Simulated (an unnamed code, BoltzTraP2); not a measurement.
# Band extrema and thermoelectric coefficients of K3TeCl (invented, antiperovskite type)

Aim: where do the bands of K3TeCl (invented, antiperovskite type) have their extrema, how heavy are electrons and holes, and what Seebeck coefficient follows?

Method: DFT PBE, scalar-relativistic, plane waves, PAW, in the unnamed code.

### Step 1. The structure

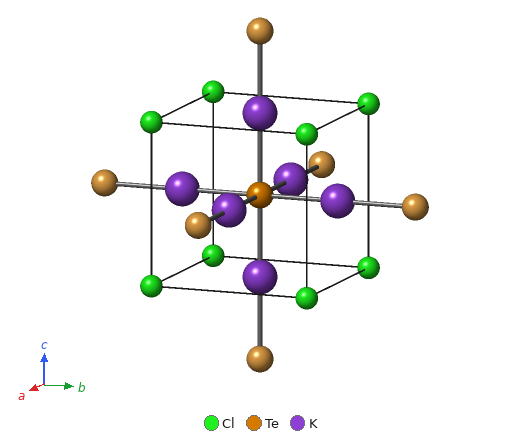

The starting structure, seen slightly off an axis (chlorine green, tellurium orange, potassium purple). Some periodic images of atoms are drawn too.

### Step 2. A first look on a coarse mesh

A coarse mesh with broad smearing shows cheaply whether there is a gap and how far the cell is from rest. The later settings follow from it.

File input.yaml:

```yaml
crystal:
  lattice:
    - [7.18, 0.0, 0.0]
    - [0.0, 7.18, 0.0]
    - [0.0, 0.0, 7.18]
  atoms:
    - { symbol: Cl, position: [0.0, 0.0, 0.0] }
    - { symbol: Te, position: [0.5, 0.5, 0.5] }
    - { symbol: K, position: [0.5, 0.5, 0.0] }
    - { symbol: K, position: [0.5, 0.0, 0.5] }
    - { symbol: K, position: [0.0, 0.5, 0.5] }
kpoints:
  mp_grid: { grid: [4, 4, 4] }
hamiltonian:
  xc: pbe
scf:
  occupations: { method: gaussian, width: 0.1 }
output:
  forces: true
  stress: true
  eigenvalues: true
```

On the command line:

```
> dft run input.yaml --threads 4 --pin off --max-ram 9216MiB --backend cpu --events-out ev --progress --plain --runs-dir out
```

Numbers of over 12 decimals in the logs are rounded to 6 here.

The log of the run:

```text
Engine: dft, x86_64-unknown-linux-gnu
Pseudopotentials: kind: paw
Pseudopotential: Cl, paw, valence charge 7, recommended cutoff 420 eV (normal), Cl.paw
Pseudopotential: Te, paw, valence charge 16, recommended cutoff 420 eV (normal), Te.paw
Pseudopotential: K, paw, valence charge 9, recommended cutoff 420 eV (normal), K.paw
Functional definition: PBE
  parameter kappa = 0.804
  parameter beta = 0.066725
  exchange = pbe_x(kappa = kappa, mu = beta*pi^2/3)
  correlation = pbe_c(beta = beta)
Crystal: 5 atoms, lattice volume = 370.146 Å³
Basis set: ecut = 420 eV, 7123 PW (Γ), exchange–correlation on 96×96×96 points (8 copies of the dense FFT grid, shifted against one another)
Bands: 30, of which v1, the nominal top of the filled ones, is band 25 counted from 1 (24 counted from 0)
Symmetry: 48 space group operations
Space group: Pm-3m (ITA 221), of the structure as read, at distance tolerance 7.2e-5 Å
k-points: 10 of 64
Non-local potential: Cl, projectors of the file, l = 0: 2, l = 1: 2, l = 2: 2
Non-local potential: Te, projectors of the file, l = 0: 2, l = 1: 2, l = 2: 2, l = 3: 2
Non-local potential: K, projectors of the file, l = 0: 3, l = 1: 2, l = 2: 2
PAW form: soft (Blöchl's): semilocal exchange-correlation on the pseudo side does not see the compensation charge
PAW one-centre angular grid: Cl, 110 points (default); XC on 64 Gauss nodes
PAW one-centre angular grid: Te, 590 points (default); XC on 64 Gauss nodes
PAW one-centre angular grid: K, 110 points (default); XC on 64 Gauss nodes
Initial density: superposition of atomic densities (neutral atoms: chi_scale 0, normalization atom), corrected by the library's trained network
Initial wavefunctions: pseudopotential atomic-orbital guess
Functional: x = pbe(κ = 0.804, μ = 0.219515), c = pbe(β = 0.066725)
SCF iter   1: F=—  HF=-12677.907379 eV  |F-HF|=—  |Δ(HF+E_count)|=         —  Δρ=1.09e-3  dr2=2.09e-2  ethr=1.77e-3  ⟨swp⟩=8.2  Hψ=1580  notcnv=0
preconditioner: auto → Resta (q_TF=auto, 1.954 Å⁻¹)  ε∞=1.8  [insulator: Δε(μ)=1.984 eV  Ē_g=12.631 eV  σ=0.100 eV  W_gap=1.00  n_scr=32 (ndim 8)  ℏωp=11.3 eV  f_vac=0.425  D(μ)=0.00/eV (n_scr^D=0)  ε∞_Penn≈1.8]
SCF iter   2: F=—  HF=-12677.901913 eV  |F-HF|=—  |Δ(HF+E_count)|=   5.47e-3  Δρ=4.48e-4  dr2=1.78e-3  ethr=4.19e-5  ⟨swp⟩=2.0  Hψ=631  notcnv=0
SCF iter   3: F=—  HF=-12677.901772 eV  |F-HF|=—  |Δ(HF+E_count)|=   1.41e-4  Δρ=1.86e-4  dr2=4.99e-4  ethr=3.57e-6  ⟨swp⟩=2.5  Hψ=510  notcnv=0  defer=1
SCF iter   4: F=—  HF=-12677.901799 eV  |F-HF|=—  |Δ(HF+E_count)|=   2.73e-5  Δρ=6.52e-5  dr2=3.50e-5  ethr=9.97e-7  ⟨swp⟩=2.0  Hψ=350  notcnv=0  defer=2
SCF iter   5: F=—  HF=-12677.901802 eV  |F-HF|=—  |Δ(HF+E_count)|=   2.52e-6  Δρ=4.00e-5  dr2=8.56e-6  ethr=6.99e-8  ⟨swp⟩=2.0  Hψ=541  notcnv=0  defer=2
SCF iter   6: F=—  HF=-12677.901801 eV  |F-HF|=—  |Δ(HF+E_count)|=   1.17e-6  Δρ=9.14e-6  dr2=3.55e-7  ethr=1.71e-8  ⟨swp⟩=2.0  Hψ=371  notcnv=0  defer=2
SCF iter   7: F=-12677.901802 eV  HF=-12677.901802 eV  |F-HF|=7.10e-9  |Δ(HF+E_count)|=   1.16e-6  Δρ=2.89e-6  dr2=1.61e-8  ethr=2.00e-10  ⟨swp⟩=11.3  Hψ=1549  notcnv=0
SCF 1 converged in 7 iterations: F = -12677.901802 eV  dr2 = 1.61e-8
  greatest PAW one-centre occupation: 0.997 electrons in one spin orbital (limit 2), on the Te atom at site 1 (counted from 0), in its partial waves of l = 2
SCF converged after 7 iterations
Free energy (F): -12677.901802 eV
Harris-Foulkes:  -12677.901802 eV  (|F-HF|=7.10e-9)
Internal energy: -12677.901802 eV  (E = F + TS)
E sigma→0 (E₀):  -12677.901802 eV
Fermi energy:    0.423946 eV
--- Per-component energies (eV) ---
  E_band       = -848.044016
  E_kinetic    = 1098.060451
  E_local      = -5285.275652  (includes V_loc(G=0)·N_el)
  E_nonlocal   = -243.964656
  E_hartree    = 2382.696077
  E_xc         = -634.854770
  E_vxc        = -717.942382  (∫ρ·V_xc dr)
  E_paw        = -7667.499422  (= ΣΔE_a)
  E_vpaw       = -464.312481  (= ΣTr[D̂ρ^β])
  E_aug_tail   = -0.000108  (compensation charges beyond the density's cutoff)
  E_ewald      = -2327.063723
  E_smearing   = -0.000000  (= −TS)
  E_closure    = 0.000000  (closes the sum)
  Σ components = -12677.901802   (vs F -12677.901802, Δ=0.00e0)
--- Forces (eV/Å), atoms counted from 1 ---
  atom   1  Cl    -0.00000000     0.00000000    -0.00000000
  atom   2  Te     0.00000000    -0.00000000    -0.00000000
  atom   3  K      0.00000000     0.00000000    -0.00000000
  atom   4  K      0.00000000    -0.00000000     0.00000000
  atom   5  K      0.00000000    -0.00000000    -0.00000000
  max |Σ_I F_I| component: 1.66e-28 eV/Å
--- Stress (GPa, compression-positive) ---
       -1.263017      -0.000000       0.000000
       -0.000000      -1.263017       0.000000
        0.000000       0.000000      -1.263017
  P = ⅓ Tr σ = -1.2630 GPa (-12.630 kbar)
--- Band table (eV; the first three rows and the last of 10) ---
  k-point 0: bands = [... 21 lower, -1.0360, -0.5147, -0.5147, -0.5147, 1.3556, 3.2969, 3.2969, 4.1038, ... 1 higher]
  k-point 1: bands = [... 21 lower, -1.0299, -0.7326, -0.5302, -0.5302, 1.6781, 3.1969, 3.5082, 4.0674, ... 1 higher]
  k-point 2: bands = [... 21 lower, -1.0233, -0.9206, -0.5460, -0.5460, 2.2094, 2.6732, 4.0369, 4.0369, ... 1 higher]
  k-point 9: bands = [... 21 lower, -1.0505, -0.9242, -0.9242, -0.9242, 3.5054, 3.5054, 3.5054, 3.8009, ... 1 higher]
```

Elapsed: 1.2 s, on 4 threads of Intel Xeon 6975P-C (Granite Rapids), shared host; peak memory 0.68 GiB; 4 s of CPU time.

Reading the cycles: dr2 is the Hartree energy of the density residual (eV), the measure of convergence; HF is the Harris–Foulkes estimate of the energy, which meets the free energy F at convergence.

Numbers from this step:

```yaml
free_energy: -12677.9018 eV
pressure: -1.263 GPa
energy_per_atom: -2535.5804 eV
volume_per_atom: 74.03 Å³
vbm_k: 0, 0, 0
cbm_k: 0, 0, 0
gap_on_the_ground_state_mesh: 1.870 eV
direct_gap_on_the_ground_state_mesh: 1.870 eV
```

The cell starts stretched (-1.3 GPa), and the mesh shows a gap of 1.87 eV.

### Step 3. Relaxing the structure

Gaps and masses hang on the geometry, which is therefore relaxed at this level first.

input.yaml, the sections that differ from step 2:

```yaml
scf:
  occupations: { method: gaussian, width: 0.02 }
output:
  forces: true
  stress: true
  eigenvalues: true
  write_density: true
  write_potential: true
  elf: true
  volumetric_format: npy
relax:
  adjacent_minimum: "off"
  f_tol: 0.005
  max_steps: 80
  cell: { stress_tol: 0.05 }
# crystal, kpoints, hamiltonian: as in step 2
```

The log of the run:

```text
[...]
Crystal: 5 atoms, lattice volume = 370.146 Å³
Basis set: ecut = 420 eV, 7123 PW (Γ), exchange–correlation on 96×96×96 points (8 copies of the dense FFT grid, shifted against one another)
Bands: 30, of which v1, the nominal top of the filled ones, is band 25 counted from 1 (24 counted from 0)
Symmetry: 48 space group operations
[...]
k-points: 10 of 64
[...]
SCF iter   1: F=—  HF=-12677.907395 eV  |F-HF|=—  |Δ(HF+E_count)|=         —  Δρ=1.08e-3  dr2=2.09e-2  ethr=1.77e-3  ⟨swp⟩=9.2  Hψ=1649  notcnv=0
[...]
SCF iter   7: F=-12677.901802 eV  HF=-12677.901802 eV  |F-HF|=8.86e-9  |Δ(HF+E_count)|=   1.12e-6  Δρ=1.99e-6  dr2=8.19e-9  ethr=2.00e-10  ⟨swp⟩=16.3  Hψ=2477  notcnv=0
SCF 1 converged in 7 iterations: F = -12677.901802 eV  dr2 = 8.19e-9
[...]
relax step   1: F+E_penalty+E_count = -12677.90180167 eV  Δ(F+E_penalty+E_count) = +0.000e0 eV  max|allowed force component| = 3.042e-29 eV/Å  Δτ_max = 0.0000 Å  P = -1.263 GPa  Ω = 370.146 Å³  (7 SCF iters, dr2 threshold 1.00e-7 eV, accepted)
Crystal: 5 atoms, lattice volume = 355.091 Å³
Basis set: ecut = 420 eV, 6979 PW (Γ), exchange–correlation on 96×96×96 points (8 copies of the dense FFT grid, shifted against one another)
[...]
iter 1 solved again at ethr=2.66e-5 eV; its pass at ethr=3.10e-3 eV (dr2=1.33e-2 eV) is discarded
[...]
SCF iter   6: F=-12678.016165 eV  HF=-12678.016165 eV  |F-HF|=3.28e-8  |Δ(HF+E_count)|=   1.97e-6  Δρ=4.34e-6  dr2=2.10e-7  ethr=1.00e-9  ⟨swp⟩=13.7  Hψ=2457  notcnv=0
SCF 2 converged in 6 iterations: F = -12678.016165 eV  dr2 = 2.10e-7
[...]
relax step   2: F+E_penalty+E_count = -12678.01616521 eV  Δ(F+E_penalty+E_count) = -1.144e-1 eV  max|allowed force component| = 8.875e-30 eV/Å  Δτ_max = 0.0000 Å  P = -1.161 GPa  Ω = 355.091 Å³  energy of the carried Pulay correction = +2.106e-4 eV  (6 SCF iters, dr2 threshold 5.00e-7 eV, accepted)
Crystal: 5 atoms, lattice volume = 304.995 Å³
Basis set: ecut = 420 eV, 6031 PW (Γ), exchange–correlation on 96×96×96 points (8 copies of the dense FFT grid, shifted against one another)
[...]
SCF iter   7: F=-12678.291991 eV  HF=-12678.291991 eV  |F-HF|=1.93e-7  |Δ(HF+E_count)|=   1.11e-6  Δρ=3.83e-6  dr2=8.12e-8  ethr=1.00e-9  ⟨swp⟩=16.0  Hψ=2547  notcnv=0
SCF 3 converged in 7 iterations: F = -12678.291991 eV  dr2 = 8.12e-8
relax step   3: F+E_penalty+E_count = -12678.29199120 eV  Δ(F+E_penalty+E_count) = -2.758e-1 eV  max|allowed force component| = 1.204e-29 eV/Å  Δτ_max = 0.0000 Å  P = -0.493 GPa  Ω = 304.995 Å³  energy of the carried Pulay correction = +9.793e-4 eV  (7 SCF iters, dr2 threshold 5.00e-7 eV, accepted)
[...]
relax step   4: F+E_penalty+E_count = -12678.31686971 eV  Δ(F+E_penalty+E_count) = -2.488e-2 eV  max|allowed force component| = 2.204e-29 eV/Å  Δτ_max = 0.0000 Å  P = +0.290 GPa  Ω = 276.348 Å³  energy of the carried Pulay correction = +1.473e-3 eV  (6 SCF iters, dr2 threshold 5.00e-7 eV, accepted)
[...]
relax step   5: F+E_penalty+E_count = -12678.32442305 eV  Δ(F+E_penalty+E_count) = -7.553e-3 eV  max|allowed force component| = 1.446e-29 eV/Å  Δτ_max = 0.0000 Å  P = -0.031 GPa  Ω = 286.309 Å³  energy of the carried Pulay correction = +1.296e-3 eV  (6 SCF iters, dr2 threshold 2.10e-7 eV, accepted)
Basis set: ecut = 420 eV, 5575 PW (Γ), exchange–correlation on 90×90×90 points (8 copies of the dense FFT grid, shifted against one another)
[...]
SCF iter   6: F=-12678.323537 eV  HF=-12678.323537 eV  |F-HF|=8.91e-11  |Δ(HF+E_count)|=  1.60e-10  Δρ=5.16e-8  dr2=1.23e-11  ethr=1.00e-12  ⟨swp⟩=6.1  Hψ=1289  notcnv=0
SCF 6 converged in 6 iterations: F = -12678.323537 eV  dr2 = 1.23e-11
relax step   6: F+E_penalty+E_count = -12678.32353682 eV  Δ(F+E_penalty+E_count) = +8.862e-4 eV  max|allowed force component| = 1.440e-29 eV/Å  Δτ_max = 0.0000 Å  P = -0.033 GPa  Ω = 286.309 Å³  stress off target by 3.32e-2 GPa  SCF on the basis re-selected at this cell (its energy is not comparable with the rows above)  (6 SCF iters)
basis re-selected at this cell: Δ(F+E_penalty+E_count) = +8.862e-4 eV, ΔP = -0.002 GPa vs the last step (what re-selecting the basis moved, of the pressure what is left beyond the Pulay correction that the steps carried, after the strain that the cell walked since its last selection, with what the two solves' SCF thresholds leave and, on support functions, any second-order correction that the steps lacked; it is no measure of the basis error at this ecutwfc). The dense FFT grid was sized anew with the basis: this SCF ran on 45×45×45 points, the steps before it on 48×48×48, so part of this shift can come from that change (see relax.cell in the input reference). [rest of the remark cut]
SCF converged after 6 iterations
Free energy (F): -12678.323537 eV
[...]
Internal energy: -12678.323537 eV  (E = F + TS)
E sigma→0 (E₀):  -12678.323537 eV
Fermi energy:    1.537737 eV
[...]
--- Stress (GPa, compression-positive) ---
       -0.033212      -0.000000      -0.000000
       -0.000000      -0.033212       0.000000
       -0.000000       0.000000      -0.033212
  P = ⅓ Tr σ = -0.0332 GPa (-0.332 kbar)
--- Band table (eV; the first three rows and the last of 10) ---
  k-point 0: bands = [... 21 lower, -0.3877, 0.5383, 0.5383, 0.5383, 2.5370, 4.6250, 4.6250, 5.1786, ... 1 higher]
  k-point 1: bands = [... 21 lower, -0.3815, 0.1900, 0.5071, 0.5071, 2.9454, 4.6011, 4.8846, 5.2496, ... 1 higher]
  k-point 2: bands = [... 21 lower, -0.3750, -0.1035, 0.4762, 0.4762, 3.7094, 3.9377, 5.3179, 5.3179, ... 1 higher]
  k-point 9: bands = [... 21 lower, -0.4181, -0.1380, -0.1380, -0.1380, 4.9213, 4.9213, 4.9213, 5.2148, ... 1 higher]
--- Relaxed structure (5 steps of the walk, 5 accepted, 1 SCFs on fresh bases) ---
  F+E_penalty+E_count = -12678.32353682 eV   max|allowed force component| = 1.440e-29 eV/Å   (the final SCF, on the basis selected at the relaxed cell)
  cell:  # Å, volume = 286.3086 Å³
    - [6.590901, 0, 0]
    - [0, 6.590901, 0]
    - [0, 0, 6.590901]
  atoms:
    - { symbol: Cl, position: [0, 0, 0] }
    - { symbol: Te, position: [0.5, 0.5, 0.5] }
    - { symbol: K, position: [0.5, 0.5, 0] }
    - { symbol: K, position: [0.5, 0, 0.5] }
    - { symbol: K, position: [0, 0.5, 0.5] }
```

The job ended after 6.9 s (4 threads; peak memory 0.73 GiB).

Relaxation path:

| step | energy less that of the first step (eV) | largest force component (eV/Å) | pressure (GPa) | volume (Å³) |
| --- | --- | --- | --- | --- |
| 1 | 0.0000 | 0.0000 | -1.26 | 370.15 |
| 2 | -0.1144 | 0.0000 | -1.16 | 355.09 |
| 3 | -0.3902 | 0.0000 | -0.49 | 304.99 |
| 4 | -0.4151 | 0.0000 | 0.29 | 276.35 |
| 5 | -0.4226 | 0.0000 | -0.03 | 286.31 |
| 6* | -0.4217 | 0.0000 | -0.03 | 286.31 |

Relaxation steps marked * repeat the geometry before them on a plane-wave basis chosen anew for their cell, so energy and pressure can jump there.

Forces are held to the 48 operations that the run works with; a distortion that breaks them can't arise in this run.

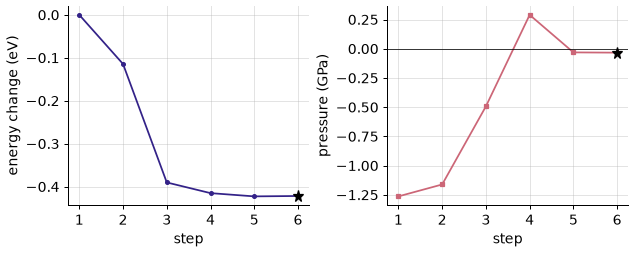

Energy and pressure along the relaxation. Stars mark steps on a basis chosen anew.

| conventional cell, symmetrised | before | after | change |
| --- | --- | --- | --- |
| a (Å) | 7.180 | 6.591 | -8.2 % |
| b (Å) | 7.180 | 6.591 | -8.2 % |
| c (Å) | 7.180 | 6.591 | -8.2 % |
| volume (Å³/atom) | 74.03 | 57.26 | -22.6 % |

The relaxed structure:

```cif
data_structure
_symmetry_space_group_name_H-M 'P 1'
_symmetry_Int_Tables_number 1
_cell_length_a 6.5909
_cell_length_b 6.5909
_cell_length_c 6.5909
_cell_angle_alpha 90.000
_cell_angle_beta 90.000
_cell_angle_gamma 90.000
_cell_volume 286.31
loop_
_atom_site_label
_atom_site_type_symbol
_atom_site_fract_x
_atom_site_fract_y
_atom_site_fract_z
_atom_site_occupancy
Cl1 Cl 0.00000 0.00000 0.00000 1
Te2 Te 0.50000 0.50000 0.50000 1
K3 K 0.50000 0.50000 0.00000 1
K4 K 0.50000 0.00000 0.50000 1
K5 K 0.00000 0.50000 0.50000 1
```

This step gave:

```
free energy                         : -12678.3235 eV
pressure                            : -0.03321 GPa
energy per atom                     : -2535.6647 eV
volume per atom                     : 57.26 Å³
gap on the ground-state mesh        : 1.999 eV
direct gap on the ground-state mesh : 1.999 eV
```

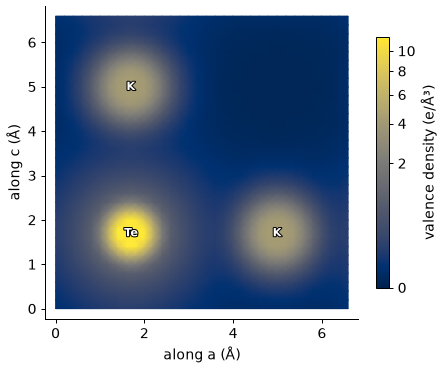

Valence density in the ac plane at fractional y = 0.500, with atoms of Te and K within 0.2 Å of it. It is the smooth field of the valence electrons, not physical close to the nuclei. The map starts off the cell's origin, so that atoms lie inside it. The colour scale is stretched toward low values.

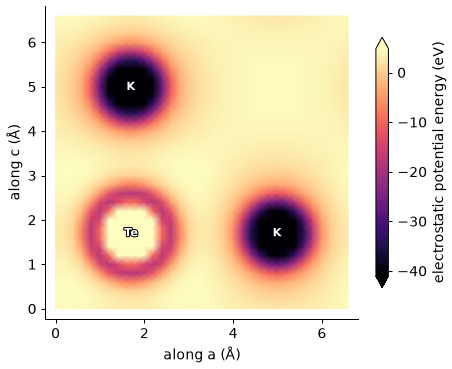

Electrostatic potential energy in the ac plane at fractional y = 0.500, with atoms of Te and K within 0.2 Å of it. With pseudopotentials it is smooth inside the atoms' cores, unlike the true potential. The map starts off the cell's origin, so that atoms lie inside it.

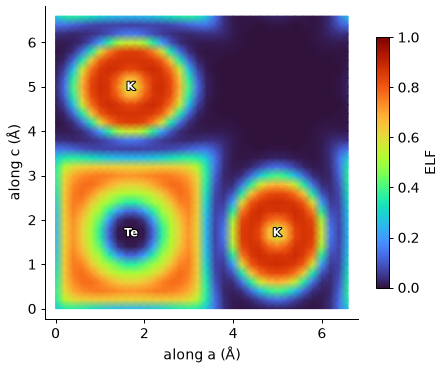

ELF in the ac plane at fractional y = 0.500, with atoms of Te and K within 0.2 Å of it. It is the smooth field of the valence electrons, not physical close to the nuclei. The map starts off the cell's origin, so that atoms lie inside it.

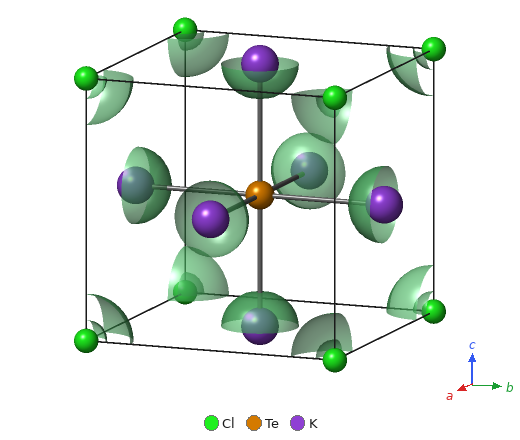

Surface of ELF = 0.8.

The relaxation ends with a pressure of -0.03 GPa.

### Step 4. Relaxing the structure

This relaxation starts from the cell in which the run before ended, with a plane-wave basis chosen for that cell.

input.yaml: that of step 3 with these lines changed.

```diff
@@ -2,5 +2,5 @@
   lattice:
-    - [7.18, 0.0, 0.0]
-    - [0.0, 7.18, 0.0]
-    - [0.0, 0.0, 7.18]
+    - [6.5909014946, 0.0, 0.0]
+    - [0.0, 6.5909014946, 0.0]
+    - [0.0, 0.0, 6.5909014946]
   atoms:
```

The log of the run:

```text
[...]
Crystal: 5 atoms, lattice volume = 286.309 Å³
Basis set: ecut = 420 eV, 5575 PW (Γ), exchange–correlation on 90×90×90 points (8 copies of the dense FFT grid, shifted against one another)
Bands: 30, of which v1, the nominal top of the filled ones, is band 25 counted from 1 (24 counted from 0)
Symmetry: 48 space group operations
[...]
k-points: 10 of 64
[...]
--- Relaxed structure (1 steps of the walk, 1 accepted, 1 SCFs on fresh bases) ---
[...]
cell:  # Å, volume = 286.3086 Å³
    - [6.5909014946, 0.0, 0.0]
    - [0.0, 6.5909014946, 0.0]
    - [0.0, 0.0, 6.5909014946]
  atoms:
    - { symbol: Cl, position: [0.0, 0.0, 0.0] }
    - { symbol: Te, position: [0.5, 0.5, 0.5] }
    - { symbol: K, position: [0.5, 0.5, 0.0] }
    - { symbol: K, position: [0.5, 0.0, 0.5] }
    - { symbol: K, position: [0.0, 0.5, 0.5] }
[key lines of the parts left out:]
SCF converged after 5 iterations
Free energy (F): -12678.323537 eV
Fermi energy:    1.537736 eV
P = ⅓ Tr σ = -0.0332 GPa (-0.332 kbar)
```

Wall time 2.1 s (4 threads); peak memory 0.63 GiB; 7 s of CPU time.

Little changed from the start: no atom moved by 0.005 Å and no cell edge by 0.1 %.

(Part 1 of 3 ends here.)

[Launcher and loader lines and one remark on files are left out of these logs.]

[Logs are printed without paths, hosts, clocks, repeated set-up lines and the standing remarks that a program may print on its own settings, such as how far it seeks lower states.]

[Hosts, paths, dates, database ids (printed as entryN), source tags and the programs' standing remarks are cut or masked in the printed files.]
